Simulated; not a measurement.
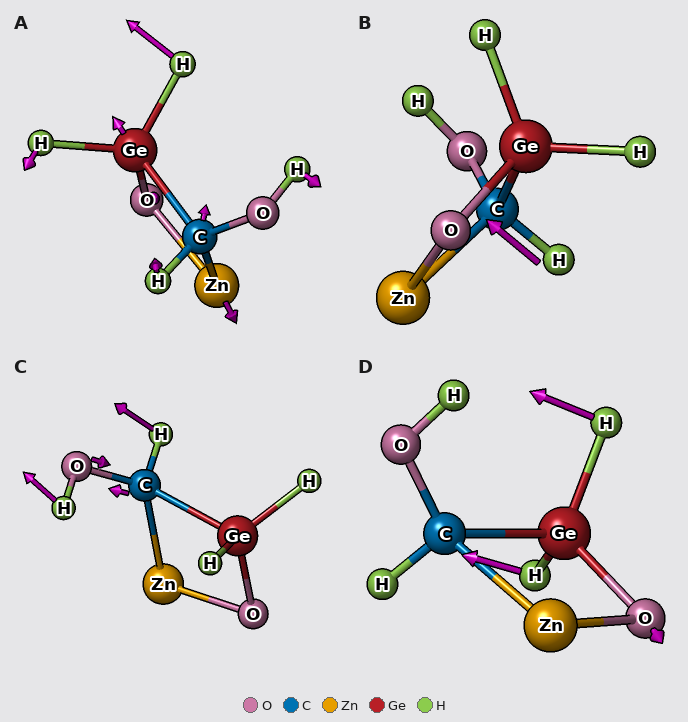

4 normal modes of one molecule or complex, as arrows. Harmonic vibrations computed with RKS PBE0-D4/def2-TZVP at a stationary point of the same level.

### Match the panels to the wavenumbers 239 cm⁻¹, 747 cm⁻¹, 1130 cm⁻¹, 3101 cm⁻¹.

A: 239 cm⁻¹
B: 3101 cm⁻¹, C–H stretching
C: 1130 cm⁻¹
D: 747 cm⁻¹

The PBE0-D4/def2-TZVP vibrational analysis behind this (9 atoms in its input) needed 1.7 min of wall time on one NVIDIA H100 GPU, with 2 threads of AMD EPYC 7R13. The host and GPU were shared, and the program was a development build.
